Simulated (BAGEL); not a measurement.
# A workflow on CH2ClNSi (SMILES N#C[SiH2]Cl)

We compute a series of 15 runs (PBE0/6-31G*, RI-MP2/6-31G*) of CH2ClNSi. 

The results are computed with BAGEL 1.2.2.

1 further run of the same task is left out (set aside as unsound or not needed).

## (1) The molecule

CH2ClNSi: 6 atoms, total charge 0, spin state singlet. SMILES: `N#C[SiH2]Cl`. One bond was lengthened or shortened from a relaxed shape.

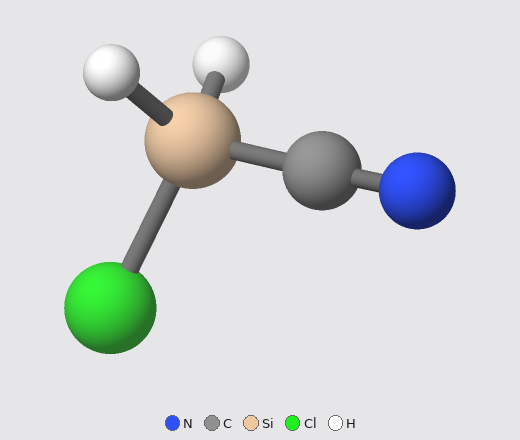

The structure, seen from a chosen angle (nitrogen blue, carbon grey, silicon light orange, chlorine green, hydrogen white).

## (2) The energy at PBE0/6-31G(d) (density fitting with svp-jkfit, spherical functions) (run 1)

Input file input.json:

```json
{ "bagel": [

{
  "title": "molecule",
  "basis": "6-31gs.json",
  "df_basis": "svp-jkfit",
  "geometry": [
    { "atom": "N", "xyz": [     1.22609966,    -3.64984160,     1.46656542 ] },
    { "atom": "C", "xyz": [     0.64614272,    -1.69548685,     0.70500579 ] },
    { "atom": "Si", "xyz": [    -0.09902165,     0.98511423,    -0.31596221 ] },
    { "atom": "Cl", "xyz": [    -3.57309416,     0.73396963,    -1.94320537 ] },
    { "atom": "H", "xyz": [     1.79883030,     1.72437509,    -2.21834950 ] },
    { "atom": "H", "xyz": [    -0.18273652,     2.72687480,     1.85797873 ] }
  ]
},

{ "title": "ks", "xc_func": "pbe0" },

{ "title": "print", "file": "orbitals.molden", "orbitals": true }

]}
```

The basis set 6-31G* is read from a file made from the Basis Set Exchange's data (not shown).

Run with:

```console
$ BAGEL_NUM_THREADS=1 BAGEL input.json > input.out
```

Log:

```text
* using 1 threads per process

  ===============================================================
  ===============================================================

  *** Geometry ***

  { "atom" : "N", "xyz" : [      1.226100,     -3.649842,      1.466565 ] },
  { "atom" : "C", "xyz" : [      0.646143,     -1.695487,      0.705006 ] },
  { "atom" : "Si", "xyz" : [     -0.099022,      0.985114,     -0.315962 ] },
  { "atom" : "Cl", "xyz" : [     -3.573094,      0.733970,     -1.943205 ] },
  { "atom" : "H", "xyz" : [      1.798830,      1.724375,     -2.218349 ] },
  { "atom" : "H", "xyz" : [     -0.182737,      2.726875,      1.857979 ] },

  Number of auxiliary basis functions:      444

  Since a DF basis is specified, we compute 2- and 3-index integrals:
    o Being stored without compression. Storage requirement is 0.016 GB

  Number of basis functions:       68
  Number of electrons      :       46

    * METHOD: MOLECULE                             0.15

  *** Kohn-Sham DFT ***

    * Removing 10333 points whose weight is below 1.00e-10
    * Grid points: 79103

  === Nuclear Repulsion ===
   184.4357442248

       - DIIS with orbital gradients will be used.

  === KS iteration (pbe0 / 6-31gs.json) ===
      0       -797.11694571          0.26132565           0.19
      1       -780.68792281          0.22095260           0.18
      2       -779.81579329          0.14438542           0.18
      3       -817.12856911          0.12604945           0.17
      4       -840.99477789          0.05525635           0.17
      5       -842.86089478          0.02547194           0.17
      6       -843.25754945          0.01014536           0.18
      7       -843.26801021          0.01066405           0.18
      8       -843.30078741          0.00386883           0.18
      9       -843.30905026          0.00103493           0.18
     10       -843.30945200          0.00017835           0.18
     11       -843.30946662          0.00003937           0.18
     12       -843.30946710          0.00001851           0.18
     13       -843.30946722          0.00000383           0.17
     14       -843.30946721          0.00000739           0.18
     15       -843.30946722          0.00000040           0.18
     16       -843.30946722          0.00000018           0.17
     17       -843.30946722          0.00000005           0.18
     18       -843.30946722          0.00000002           0.18
     19       -843.30946722          0.00000001           0.18
    * SCF iteration converged.

    * Permanent dipole moment:
           (   -0.281556,    -0.769987,     0.052014) a.u.

    * METHOD: KS                                   3.77

    * METHOD: PRINT                                0.01

  ===============================================================
```

Run time: 4.2 s. Hardware: 1 thread of Arm Neoverse V2, shared host; peak memory 0.29 GiB.

## (3) Bond 3-2 at 1.845 A: a single-point energy at RI-MP2/6-31G(d) (density fitting with svp-jkfit, spherical functions) (run 2)

Input file input.json:

```json
{ "bagel": [

{
  "title": "molecule",
  "basis": "6-31gs.json",
  "df_basis": "svp-jkfit",
  "geometry": [
    { "atom": "N", "xyz": [  1.35757169, -4.12278903,  1.64669601 ] },
    { "atom": "C", "xyz": [  0.77761474, -2.16843427,  0.88513638 ] },
    { "atom": "Si", "xyz": [ -0.09902165,  0.98511423, -0.31596221 ] },
    { "atom": "Cl", "xyz": [ -3.57309416,  0.73396963, -1.94320537 ] },
    { "atom": "H", "xyz": [  1.79883030,  1.72437509, -2.21834950 ] },
    { "atom": "H", "xyz": [ -0.18273652,  2.72687480,  1.85797873 ] }
  ]
},
{
  "title": "hf"
},
{
  "title": "mp2",
  "ncore": 12
}

]}
```

The basis set 6-31G* is read from a file made from the Basis Set Exchange's data (not shown).

Run with:

```console
$ BAGEL_NUM_THREADS=1 BAGEL input.json > input.out
```

Log:

```text
* using 1 threads per process

  ===============================================================
  ===============================================================

  *** Geometry ***

  { "atom" : "N", "xyz" : [      1.357572,     -4.122789,      1.646696 ] },
  { "atom" : "C", "xyz" : [      0.777615,     -2.168434,      0.885136 ] },
  { "atom" : "Si", "xyz" : [     -0.099022,      0.985114,     -0.315962 ] },
  { "atom" : "Cl", "xyz" : [     -3.573094,      0.733970,     -1.943205 ] },
  { "atom" : "H", "xyz" : [      1.798830,      1.724375,     -2.218349 ] },
  { "atom" : "H", "xyz" : [     -0.182737,      2.726875,      1.857979 ] },

  Number of auxiliary basis functions:      444

  Since a DF basis is specified, we compute 2- and 3-index integrals:
    o Being stored without compression. Storage requirement is 0.016 GB

  Number of basis functions:       68
  Number of electrons      :       46

    * METHOD: MOLECULE                             0.15

  *** RHF ***

  === Nuclear Repulsion ===
   175.8568750093

      * DIIS with orbital gradients will be used.

  === RHF iteration (6-31gs.json) ===
      0       -841.70989153          0.02395608           0.04
      1       -841.78478452          0.02225808           0.03
      2       -841.92238737          0.00207603           0.03
      3       -841.92467710          0.00067257           0.03
      4       -841.92490312          0.00011671           0.03
      5       -841.92491393          0.00003755           0.03
      6       -841.92491469          0.00000826           0.03
      7       -841.92491473          0.00000196           0.03
      8       -841.92491473          0.00000102           0.03
      9       -841.92491473          0.00000028           0.03
     10       -841.92491473          0.00000016           0.03
     11       -841.92491473          0.00000005           0.03
     12       -841.92491473          0.00000002           0.03
     13       -841.92491473          0.00000001           0.03
    * SCF iteration converged.

    * Permanent dipole moment:
           (   -0.205399,    -1.222455,     0.200145) a.u.

    * METHOD: HF                                   0.60

  *** RHF ***

  === Nuclear Repulsion ===
   175.8568750093

      * DIIS with orbital gradients will be used.

  === RHF iteration (6-31gs.json) ===
      0       -841.92491473          0.00000000           0.03
    * SCF iteration converged.

    * Permanent dipole moment:
           (   -0.205399,    -1.222455,     0.200145) a.u.

  === DF-MP2 calculation ===

    * freezing 12 orbitals
    * 3-index integral transformation done
    * assembly done

      MP2 correlation energy:   -0.4766813767      0.01

      MP2 total energy:       -842.4015961109

    * METHOD: MP2                                  0.09

  ===============================================================
```

Wall time 1 s (1 thread of Arm Neoverse V2, shared host); peak memory 0.15 GiB.

Runs 3 to 11 aren't shown in full; the table further down has their settings and results.

## (4) Bond 3-2 at 4.244 A: the energy at RI-MP2/6-31G(d) (density fitting with svp-jkfit, spherical functions) (run 12)

Input file mp2.json:

```json
{ "bagel" : [

{
  "title" : "molecule",
  "basis" : "6-31gs.json",
  "df_basis" : "svp-jkfit",
  "angstrom" : false,
  "geometry" : [
    { "atom" : "N", "xyz" : [  2.49719937, -8.22240057,  3.20812568 ] },
    { "atom" : "C", "xyz" : [  1.91724243, -6.26804581,  2.44656605 ] },
    { "atom" : "Si", "xyz" : [ -0.09902165,  0.98511423, -0.31596221 ] },
    { "atom" : "Cl", "xyz" : [ -3.57309416,  0.73396963, -1.94320537 ] },
    { "atom" : "H", "xyz" : [  1.79883030,  1.72437509, -2.21834950 ] },
    { "atom" : "H", "xyz" : [ -0.18273652,  2.72687480,  1.85797873 ] }
  ]
},
{
  "title" : "hf"
},
{
  "title" : "mp2",
  "ncore" : 12
}

]}
```

The basis set 6-31G* is read from a file made from the Basis Set Exchange's data (not shown).

Run with:

```console
$ BAGEL_NUM_THREADS=1 BAGEL mp2.json > mp2.out
```

Log:

```text
* using 1 threads per process

  ===============================================================
  ===============================================================

  *** Geometry ***

  { "atom" : "N", "xyz" : [      2.497199,     -8.222401,      3.208126 ] },
  { "atom" : "C", "xyz" : [      1.917242,     -6.268046,      2.446566 ] },
  { "atom" : "Si", "xyz" : [     -0.099022,      0.985114,     -0.315962 ] },
  { "atom" : "Cl", "xyz" : [     -3.573094,      0.733970,     -1.943205 ] },
  { "atom" : "H", "xyz" : [      1.798830,      1.724375,     -2.218349 ] },
  { "atom" : "H", "xyz" : [     -0.182737,      2.726875,      1.857979 ] },

  Number of auxiliary basis functions:      444

  Since a DF basis is specified, we compute 2- and 3-index integrals:
    o Being stored without compression. Storage requirement is 0.016 GB

  Number of basis functions:       68
  Number of electrons      :       46

    * METHOD: MOLECULE                             0.14

  *** RHF ***

  === Nuclear Repulsion ===
   140.5131782830

      * DIIS with orbital gradients will be used.

  === RHF iteration (6-31gs.json) ===
      0       -841.41102867          0.02284927           0.04
      1       -840.39012270          0.04745532           0.03
      2       -841.63091479          0.00888879           0.03
      3       -841.66768833          0.00351638           0.03
      4       -841.67743065          0.00143479           0.03
      5       -841.67947279          0.00049935           0.03
      6       -841.68003902          0.00023991           0.03
      7       -841.68007833          0.00003838           0.03
      8       -841.68008022          0.00001231           0.04
      9       -841.68008039          0.00000335           0.04
     10       -841.68008040          0.00000126           0.03
     11       -841.68008040          0.00000065           0.03
     12       -841.68008040          0.00000032           0.03
     13       -841.68008040          0.00000014           0.04
     14       -841.68008040          0.00000006           0.04
     15       -841.68008040          0.00000002           0.03
     16       -841.68008040          0.00000001           0.04
    * SCF iteration converged.

    * Permanent dipole moment:
           (    1.294994,    -5.673313,     2.023325) a.u.

    * METHOD: HF                                   0.71

  *** RHF ***

  === Nuclear Repulsion ===
   140.5131782830

      * DIIS with orbital gradients will be used.

  === RHF iteration (6-31gs.json) ===
      0       -841.68008040          0.00000000           0.03
    * SCF iteration converged.

    * Permanent dipole moment:
           (    1.294993,    -5.673312,     2.023325) a.u.

  === DF-MP2 calculation ===

    * freezing 12 orbitals
    * 3-index integral transformation done
    * assembly done

      MP2 correlation energy:   -0.4919135539      0.01

      MP2 total energy:       -842.1719939580

    * METHOD: MP2                                  0.09

  ===============================================================
```

Wall time 1.1 s (1 thread of Arm Neoverse V2, shared host); peak memory 0.15 GiB.

Runs 13 to 14 aren't shown in full; the table further down has their settings and results.

## (5) Bond 3-2 at 5.166 A: a single-point energy at PBE0/6-31G(d) (density fitting with svp-jkfit, spherical functions) (run 15)

Input file input.json:

```json
{ "bagel" : [

{
  "title" : "molecule",
  "basis" : "6-31gs.json",
  "df_basis" : "svp-jkfit",
  "angstrom" : false,
  "geometry" : [
    { "atom" : "N", "xyz" : [  2.93551757, -9.79917293,  3.80867686 ] },
    { "atom" : "C", "xyz" : [  2.35556062, -7.84481817,  3.04711724 ] },
    { "atom" : "Si", "xyz" : [ -0.09902165,  0.98511423, -0.31596221 ] },
    { "atom" : "Cl", "xyz" : [ -3.57309416,  0.73396963, -1.94320537 ] },
    { "atom" : "H", "xyz" : [  1.79883030,  1.72437509, -2.21834950 ] },
    { "atom" : "H", "xyz" : [ -0.18273652,  2.72687480,  1.85797873 ] }
  ]
},
{
  "title" : "ks",
  "xc_func" : "pbe0"
},
{
  "title" : "print",
  "file" : "orbitals.molden",
  "orbitals" : true
}

]}
```

The basis set 6-31G* is read from a file made from the Basis Set Exchange's data (not shown).

Run with:

```console
$ BAGEL_NUM_THREADS=1 BAGEL input.json > input.out
```

Log:

```text
* using 1 threads per process

  ===============================================================
  ===============================================================

  *** Geometry ***

  { "atom" : "N", "xyz" : [      2.935518,     -9.799173,      3.808677 ] },
  { "atom" : "C", "xyz" : [      2.355561,     -7.844818,      3.047117 ] },
  { "atom" : "Si", "xyz" : [     -0.099022,      0.985114,     -0.315962 ] },
  { "atom" : "Cl", "xyz" : [     -3.573094,      0.733970,     -1.943205 ] },
  { "atom" : "H", "xyz" : [      1.798830,      1.724375,     -2.218349 ] },
  { "atom" : "H", "xyz" : [     -0.182737,      2.726875,      1.857979 ] },

  Number of auxiliary basis functions:      444

  Since a DF basis is specified, we compute 2- and 3-index integrals:
    o Being stored without compression. Storage requirement is 0.016 GB

  Number of basis functions:       68
  Number of electrons      :       46

    * METHOD: MOLECULE                             0.14

  *** Kohn-Sham DFT ***

    * Removing 7868 points whose weight is below 1.00e-10
    * Grid points: 81568

  === Nuclear Repulsion ===
   134.2074061479

       - DIIS with orbital gradients will be used.

  === KS iteration (pbe0 / 6-31gs.json) ===
      0       -769.16122838          0.08863417           0.19
      1       -495.47758953          0.15461478           0.18
      2       -671.52864922          0.08530855           0.18
      3       -776.10126717          0.09234676           0.18
      4       -825.05501375          0.09042104           0.18
      5       -779.43044361          0.08508265           0.18
      6       -779.85084447          0.08469758           0.18
      7       -778.10714679          0.08923809           0.18
      8       -770.31119421          0.10265264           0.18
      9       -812.68316999          0.05449740           0.18
[... 57 lines of this table left out ...]
     67       -843.12783733          0.00000010           0.19
     68       -843.12783733          0.00000001           0.18
     69       -843.12783733          0.00000001           0.18
     70       -843.12783733          0.00000000           0.18
    * SCF iteration converged.

    * Permanent dipole moment:
           (    0.794757,    -3.853349,     1.333024) a.u.

    * METHOD: KS                                  13.49

    * METHOD: PRINT                                0.01

  ===============================================================
```

Run time: 14 s. Hardware: 1 thread of Arm Neoverse V2, shared host; peak memory 0.3 GiB.

## (6) Overview of the runs

| run | level | frozen core orbitals | partner | energy (Eh) | wall time |
| --- | --- | --- | --- | --- | --- |
| 1 | PBE0/6-31G* (density fitting with svp-jkfit, spherical functions) | – | bond 3-2 at 1.568 A | -843.309467 | 4.2 s |
| 2 | RI-MP2/6-31G* (density fitting with svp-jkfit, spherical functions) | 12 | bond 3-2 at 1.845 A | -842.401596 | 1 s |
| 3 | PBE0/6-31G* (density fitting with svp-jkfit, spherical functions) | – | bond 3-2 at 1.845 A | not converged | 18 s |
| 4 | RI-MP2/6-31G* (density fitting with svp-jkfit, spherical functions) | 12 | bond 3-2 at 2.122 A | -842.381822 | 1 s |
| 5 | PBE0/6-31G* (density fitting with svp-jkfit, spherical functions) | – | bond 3-2 at 2.122 A | -843.336285 | 5.4 s |
| 6 | RI-MP2/6-31G* (density fitting with svp-jkfit, spherical functions) | 12 | bond 3-2 at 2.491 A | -842.331784 | 1 s |
| 7 | PBE0/6-31G* (density fitting with svp-jkfit, spherical functions) | – | bond 3-2 at 2.491 A | -843.287626 | 6.6 s |
| 8 | RI-MP2/6-31G* (density fitting with svp-jkfit, spherical functions) | 12 | bond 3-2 at 2.952 A | -842.272766 | 1 s |
| 9 | PBE0/6-31G* (density fitting with svp-jkfit, spherical functions) | – | bond 3-2 at 2.952 A | -843.231843 | 17 s |
| 10 | RI-MP2/6-31G* (density fitting with svp-jkfit, spherical functions) | 12 | bond 3-2 at 3.506 A | -842.219019 | 1.1 s |
| 11 | PBE0/6-31G* (density fitting with svp-jkfit, spherical functions) | – | bond 3-2 at 3.506 A | -843.184822 | 7.2 s |
| 12 | RI-MP2/6-31G* (density fitting with svp-jkfit, spherical functions) | 12 | bond 3-2 at 4.244 A | -842.171994 | 1.1 s |
| 13 | PBE0/6-31G* (density fitting with svp-jkfit, spherical functions) | – | bond 3-2 at 4.244 A | -843.148613 | 8.1 s |
| 14 | RI-MP2/6-31G* (density fitting with svp-jkfit, spherical functions) | 12 | bond 3-2 at 5.166 A | -842.143803 | 1.2 s |
| 15 | PBE0/6-31G* (density fitting with svp-jkfit, spherical functions) | – | bond 3-2 at 5.166 A | -843.127837 | 14 s |

## (7) Summary of results

```
                                  quantity          value
 bond 3-2 at 5.166 A, run 15: total energy  -843.12784 Eh
bond 3-2 at 5.166 A, run 15: dipole moment        10.56 D
  bond 3-2 at 5.166 A, run 15: HOMO energy       -6.83 eV
  bond 3-2 at 5.166 A, run 15: LUMO energy       -5.90 eV
bond 3-2 at 5.166 A, run 15: HOMO–LUMO gap        0.93 eV
```

**Reading.** In runs 10, 11, 12, 13, 14, 15 a closed-shell determinant meets a far-stretched bond, which it describes badly. All runs together took 88 s, the longest 18 s. 1 of the 15 runs did not end normally.
